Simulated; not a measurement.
## Single-point calculation of SnS

- system: SnS (4 atoms in the cell)
- method: DFT, PBE, all-electron LAPW, scalar-relativistic, no spin polarisation

It belongs to a series of runs on one base structure; here: NiAs relaxed under pressure, LAPW. Figures and captions count atoms from 1; the log counts them from 0 in places.

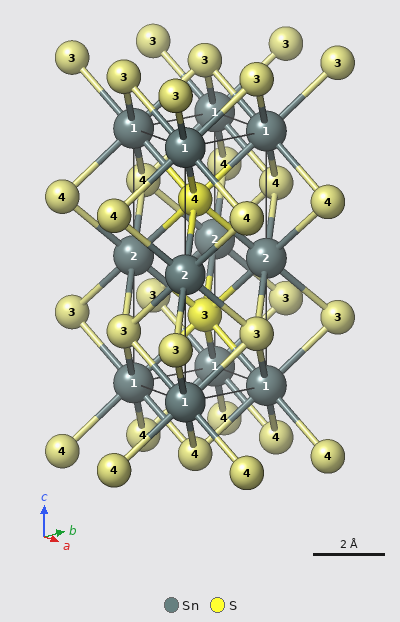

Figure 1. The structure as given in the input (ball-and-stick view of the cell of the calculation, seen slightly off an axis; neighbours outside the cell are drawn fainter; atoms are numbered from 1 in the order of the input). Near neighbours in the crystal (not all of them lie inside the picture): Sn has 6 S at 2.87 Å; S has 6 Sn at 2.87 Å.

Input file
```yaml
crystal:
  lattice:
    - [3.8164268416, 0.0, 0.0]
    - [-1.9082134208, 3.3051225965, 0.0]
    - [0.0, 0.0, 7.3446898202]
  atoms:
    - { symbol: Sn, position: [0.0, 0.0, 0.0] }
    - { symbol: Sn, position: [0.0, 0.0, 0.5] }
    - { symbol: S, position: [0.3333333333, 0.6666666667, 0.25] }
    - { symbol: S, position: [0.6666666667, 0.3333333333, 0.75] }
kpoints:
  mp_grid: { grid: [10, 10, 6] }
scf:
  occupations: { method: fermi_dirac, width: 0.1 }
hamiltonian:
  xc: pbe
  pseudopotentials: { kind: all_electron, lapw: { basis_error: 0.0005 } }
output:
  forces: true
  stress: true
  eigenvalues: true
  populations: true
```

Launch command:
```bash
dft run input.yaml --threads 1 --pin off --max-ram 3584MiB --backend cpu --events-out ev --progress --plain --runs-dir out
```

What the program printed
```
Sn: projections on atomic orbitals take those of the free atom 1s2 2s2 2p6 3s2 3p6 3d10 4s2 4p6 4d10 5s2 5p2, of charge +0.00 (hamiltonian.pseudopotentials.projection_atoms)
S: projections on atomic orbitals take those of the free atom 1s2 2s2 2p6 3s2 3p4, of charge +0.00 (hamiltonian.pseudopotentials.projection_atoms)
LAPW: plane waves up to 7.258 Å⁻¹, error target 5.0e-4 eV per atom; small_component_spin mean_spin; S in spheres of 1.277 Å, 14 of its electrons in bands, Dirac shells []; Sn in spheres of 1.591 Å, 22 of its electrons in bands, Dirac shells [] (how accurate: hamiltonian.pseudopotentials.lapw.basis_error, Limitations)
Engine: dft, x86_64-unknown-linux-gnu
Pseudopotentials: kind: all_electron
Pseudopotential: Sn, LAPW, valence charge 22, lapw/all_electron/scalar/gaussian/Sn, Koelling and Harmon's equation, gaussian nucleus
Pseudopotential: S, LAPW, valence charge 14, lapw/all_electron/scalar/gaussian/S, Koelling and Harmon's equation, gaussian nucleus
Functional definition: PBE
  parameter kappa = 0.804
  parameter beta = 0.06672455060314922
  exchange = pbe_x(kappa = kappa, mu = beta*pi^2/3)
  correlation = pbe_c(beta = beta)
Crystal: 4 atoms, lattice volume = 92.644 Å³
Basis set: ecut = 200.6848612490212 eV, 623 PW (Γ), exchange–correlation at level 2
Bands: 44, of which v1, the nominal top of the filled ones, is band 36 counted from 1 (35 counted from 0)
Symmetry: 24 space group operations
Space group: P63/mmc (ITA 194), of the structure as read, at distance tolerance 4.5e-5 Å
k-points: 56 of 600
Non-local potential: Sn, projectors of the file, none
Non-local potential: S, projectors of the file, none
Initial density: superposition of atomic densities (chi_scale 0.1, normalization cell, long waves kept (reshape's long-wave potential 0.00 eV rms))
Initial wavefunctions: plane waves of lowest kinetic energy (no species holds an atomic orbital)
Functional: x = pbe(κ = 0.804, μ = 0.2195149727645171), c = pbe(β = 0.06672455060314922)
iter 1 solved again at ethr=2.66e-3 eV; its pass at ethr=1.00e-1 eV (dr2=1.91e0 eV) is discarded
SCF iter   1: F=—  HF=-357906.114494 eV  |F-HF|=—  |Δ(HF+E_count)|=         —  Δρ=3.09e-2  dr2=1.91e0  ethr=2.66e-3  ⟨swp⟩=2.0  Hψ=16030  notcnv=0
preconditioner: auto → Kerker (q_TF=auto, 2.616 Å⁻¹)  [metal: Δε(μ)=0.090 eV  Ē_g=17.439 eV  σ=0.100 eV  W_gap=0.22  n_scr=36 (ndim 8)  ℏωp=24.4 eV  f_vac=0.009  D(μ)=0.56/eV (n_scr^D=2)]
SCF iter   2: F=—  HF=-357905.515654 eV  |F-HF|=—  |Δ(HF+E_count)|=   5.99e-1  Δρ=1.48e-2  dr2=4.50e-1  ethr=2.66e-3  ⟨swp⟩=2.0  Hψ=7786  notcnv=0
SCF iter   3: F=—  HF=-357905.464955 eV  |F-HF|=—  |Δ(HF+E_count)|=   5.07e-2  Δρ=8.97e-3  dr2=1.69e-1  ethr=6.25e-4  ⟨swp⟩=2.0  Hψ=7311  notcnv=0
iter 4 solved again at ethr=1.99e-6 eV; its pass at ethr=2.34e-4 eV (dr2=1.43e-3 eV) is discarded
SCF iter   4: F=—  HF=-357905.463545 eV  |F-HF|=—  |Δ(HF+E_count)|=         —  Δρ=1.50e-3  dr2=1.42e-3  ethr=1.99e-6  ⟨swp⟩=2.0  Hψ=12496  notcnv=0
the basis was enlarged: its passes take 181.0 KiB over the memory plan, 1 of 1 planned eigensolver slots
SCF iter   5: F=—  HF=-357905.461992 eV  |F-HF|=—  |Δ(HF+E_count)|=   1.55e-3  Δρ=6.09e-4  dr2=3.77e-4  ethr=1.98e-6  ⟨swp⟩=3.0  Hψ=7753  notcnv=0
SCF iter   6: F=—  HF=-357905.461774 eV  |F-HF|=—  |Δ(HF+E_count)|=   2.18e-4  Δρ=3.62e-4  dr2=1.79e-4  ethr=5.24e-7  ⟨swp⟩=2.9  Hψ=7458  notcnv=0
SCF iter   7: F=—  HF=-357905.461886 eV  |F-HF|=—  |Δ(HF+E_count)|=   1.12e-4  Δρ=9.62e-5  dr2=1.63e-5  ethr=2.48e-7  ⟨swp⟩=3.0  Hψ=7794  notcnv=0
SCF iter   8: F=—  HF=-357905.461893 eV  |F-HF|=—  |Δ(HF+E_count)|=   6.11e-6  Δρ=3.27e-5  dr2=1.79e-6  ethr=2.26e-8  ⟨swp⟩=3.0  Hψ=7907  notcnv=0
SCF iter   9: F=-357905.461893 eV  HF=-357905.461892 eV  |F-HF|=3.03e-8  |Δ(HF+E_count)|=   5.41e-8  Δρ=7.23e-6  dr2=7.24e-8  ethr=2.49e-9  ⟨swp⟩=2.7  Hψ=7432  notcnv=0
SCF 1 converged in 9 iterations: F = -357905.461893 eV  dr2 = 7.24e-8
```

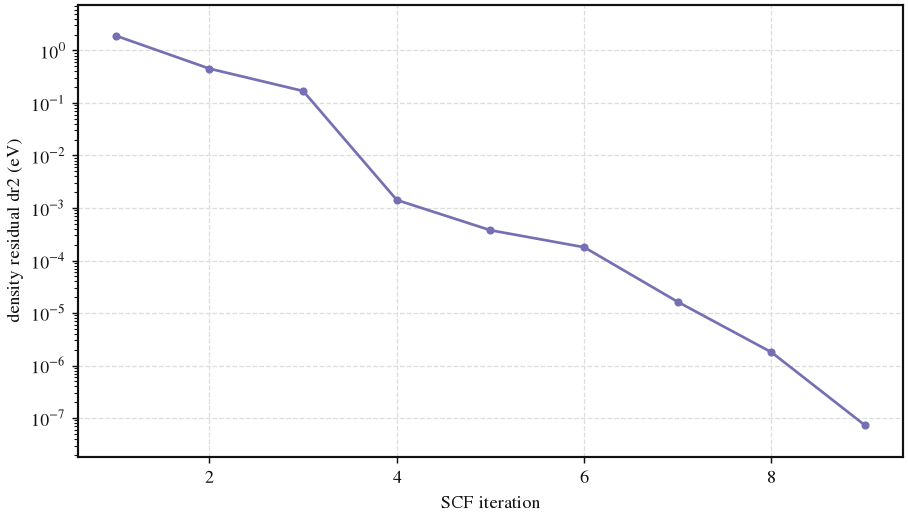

Figure 2. Convergence of the self-consistent field: density residual dr2 against the SCF iteration. The residual falls at every step.

```
SCF converged after 9 iterations
Free energy (F): -357905.461893 eV
Harris-Foulkes:  -357905.461892 eV  (|F-HF|=3.03e-8)
Internal energy: -357905.438429 eV  (E = F + TS)
E sigma→0 (E₀):  -357905.450161 eV
Entropy (-TS):   -0.023463 eV (-5.866 meV/atom)
Fermi energy:    11.689912 eV
--- Per-component energies (eV) ---
  E_band       = -3903.121109
  E_kinetic    = 375395.667381
  E_xc         = -10391.272656
  E_electrostatic = -722909.833154  (all electrons and nuclei)
  E_smearing   = -0.023463  (= −TS)
  E_closure    = 0.000000  (closes the sum)
  E_atoms      = -357888.385574  (free atoms, spherical and without spin; not in F)
  Σ components = -357905.461893   (vs F -357905.461893, Δ=0.00e0)
  Basis errors (estimates in eV, not in F): energy 1.9e-4 per atom: plane waves 1.7e-4 (9.4e-5 summed), levels above the bands 2.3e-32, relativity 3.5e-8, radial functions 1.8e-5, core shells 6.2e-10; eigenvalues (radial functions only) 9.5e-7; not estimated: angular momenta, meshes, grids; target (lapw.basis_error) 5.0e-4; muffin-tin radii S 1.277 Å, Sn 1.591 Å
--- Forces (eV/Å), atoms counted from 1 ---
  atom   1  Sn    -0.00000000     0.00000000     0.00000000
  atom   2  Sn    -0.00000000     0.00000000     0.00000000
  atom   3  S     -0.00000000    -0.00000000     0.00000000
  atom   4  S     -0.00000000     0.00000000     0.00000000
  max |Σ_I F_I| component: 1.16e-17 eV/Å
--- Stress (GPa, compression-positive) ---
        4.492435      -0.000000       0.000000
       -0.000000       4.492435       0.000000
        0.000000       0.000000       4.512401
  P = ⅓ Tr σ = 4.4991 GPa (44.991 kbar)
--- Band table (eV; the first three rows and the last of 56) ---
  k-point 0: bands = ["-194.4213", "-194.4213", "-139.2266", "-139.2266", "-139.1866", "-139.1866", "-139.1866", "-139.1866", "-118.2255", "-118.2255", "-74.0152", "-74.0152", "-74.0152", "-74.0152", "-74.0131", "-74.0128", "-10.2974", "-10.2681", "-10.2681", "-10.2631", "-10.2631", "-10.2456", "-10.2456", "-10.2331", "-10.2239", "-10.2239", "-2.8850", "-1.8887", "2.3016", "6.3869", "7.7999", "9.2471", "9.2471", "9.5330", "9.5330", "12.1198", "13.0660", "14.9276", "14.9276", "15.2916", "15.2916", "16.0176", "17.1315", "18.5321"]
  k-point 1: bands = ["-194.4213", "-194.4213", "-139.2266", "-139.2266", "-139.1866", "-139.1866", "-139.1866", "-139.1866", "-118.2255", "-118.2255", "-74.0152", "-74.0152", "-74.0152", "-74.0152", "-74.0131", "-74.0128", "-10.2931", "-10.2677", "-10.2677", "-10.2634", "-10.2634", "-10.2442", "-10.2442", "-10.2374", "-10.2254", "-10.2254", "-2.8351", "-1.9827", "2.5077", "5.7772", "8.4047", "9.2671", "9.2671", "9.5150", "9.5150", "11.7849", "13.3376", "14.9144", "14.9144", "15.2126", "15.2126", "15.6386", "17.5276", "18.7995"]
  k-point 2: bands = ["-194.4213", "-194.4213", "-139.2266", "-139.2266", "-139.1866", "-139.1866", "-139.1866", "-139.1866", "-118.2255", "-118.2255", "-74.0152", "-74.0152", "-74.0152", "-74.0152", "-74.0130", "-74.0128", "-10.2813", "-10.2667", "-10.2667", "-10.2642", "-10.2642", "-10.2491", "-10.2404", "-10.2404", "-10.2294", "-10.2294", "-2.6907", "-2.2094", "3.0664", "4.8041", "9.3215", "9.3215", "9.3651", "9.4649", "9.4649", "11.1166", "13.8287", "14.9019", "14.9019", "15.0075", "15.0576", "15.0576", "18.2528", "19.5068"]
  k-point 55: bands = ["-194.4213", "-194.4213", "-139.2266", "-139.2266", "-139.1866", "-139.1866", "-139.1866", "-139.1866", "-118.2255", "-118.2255", "-74.0154", "-74.0154", "-74.0153", "-74.0153", "-74.0129", "-74.0129", "-10.2692", "-10.2692", "-10.2547", "-10.2547", "-10.2456", "-10.2456", "-10.2413", "-10.2413", "-10.2324", "-10.2324", "-1.2456", "-1.2456", "3.9480", "3.9480", "6.1928", "6.1928", "8.3227", "8.3227", "9.4294", "9.4294", "11.4248", "11.4248", "15.4559", "15.4559", "16.2617", "16.2617", "18.9834", "18.9834"]
--- Löwdin populations: 4 sites ---
  site symbol       q [e]
     0     Sn     49.5938
     1     Sn     49.5938
     2      S     16.3337
     3      S     16.3337
  spilling = 0.001098 (of n_electrons = 132.000000)
```

File populations.tsv
```
# site	symbol	l	j	q
# orbitals = lowdin
# n_electrons = 132.000000
# spilling = 0.001098
# projection_atom_Sn: 1s2 2s2 2p6 3s2 3p6 3d10 4s2 4p6 4d10 5s2 5p2
# projection_atom_S: 1s2 2s2 2p6 3s2 3p4
0	Sn	0_1S	-	2.000000
0	Sn	0_2S	-	1.999989
0	Sn	0_3S	-	1.999829
0	Sn	0_4S	-	1.997631
0	Sn	0_5S	-	1.850372
0	Sn	1_2P	-	6.000000
0	Sn	1_3P	-	5.999985
0	Sn	1_4P	-	5.998141
0	Sn	1_5P	-	1.749602
0	Sn	2_3D	-	10.000000
0	Sn	2_4D	-	9.998252
1	Sn	0_1S	-	2.000000
1	Sn	0_2S	-	1.999989
1	Sn	0_3S	-	1.999829
1	Sn	0_4S	-	1.997631
1	Sn	0_5S	-	1.850372
1	Sn	1_2P	-	6.000000
1	Sn	1_3P	-	5.999985
1	Sn	1_4P	-	5.998141
1	Sn	1_5P	-	1.749602
1	Sn	2_3D	-	10.000000
1	Sn	2_4D	-	9.998252
2	S	0_1S	-	1.999947
2	S	0_2S	-	1.996201
2	S	0_3S	-	1.801949
2	S	1_2P	-	5.999473
2	S	1_3P	-	4.536161
3	S	0_1S	-	1.999947
3	S	0_2S	-	1.996201
3	S	0_3S	-	1.801949
3	S	1_2P	-	5.999473
3	S	1_3P	-	4.536161
```

Key numbers

- outcome: converged
- space group (tolerance 0.01 Å): P6₃/mmc (194)
- electrons in bands (core shells apart): 72
- free energy: −357905.4619 eV
- Fermi energy: 11.690 eV
- pressure: 4.50 GPa
- largest force (length of the vector): under 0.001 eV/Å
- hardware: 1 thread of Intel Xeon (Granite Rapids), 64 GiB of memory available, shared host
- wall time: 20 s
- peak memory: 0.57 GiB
